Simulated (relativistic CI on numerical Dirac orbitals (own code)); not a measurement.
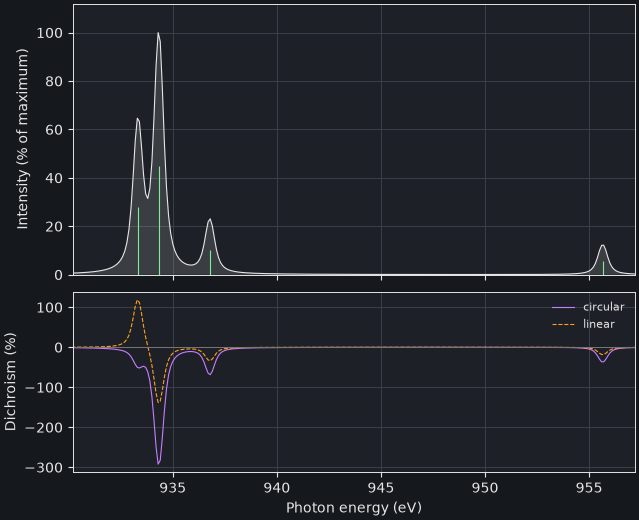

L₂,₃ X-ray absorption of Cu³⁺ (copper, Z = 29), [Ar] 3d⁸, in no crystal field (free ion). Sticks are the strongest transitions, on a scale of their own. Multiplet model: relativistic Dirac–Coulomb–Breit theory, one configuration a step, Slater integrals scaled by 0.9, 300 K, Voigt broadening (Lorentzian 0.4 eV, Gaussian 0.3 eV full widths), computed with a radial Dirac CI code. Dichroism is for the ground state at zero temperature, magnetised by an exchange field of 10 meV on Sz (linear: z less the mean of x and y).

Question: Give the peaks, the centroid and the ground-state spin.

Answer: The main maxima lie at 933.3 eV (65), 934.3 eV (100), 936.8 eV (23) and 955.7 eV (12), heights in % of the largest; the centroid is at 935.7 eV. The lower edge holds 0.94 of the intensity (branching ratio, edges parted at 946 eV), and the core spin-orbit splitting of the orbitals is 21.1 eV. The ground state has S = 1.00. The circular dichroism (Δm = −1 less Δm = +1) is largest at 934.3 eV, −292 % of the isotropic maximum; its integrals over the lower and upper edge are −0.685 and −0.065 of the sum over the three polarisations. The magnetised ground state has ⟨Lz⟩ = −3.00 and ⟨Sz⟩ = −1.00.

Known limits: free-ion energies, so absolute edge positions are off by a few eV from solids.
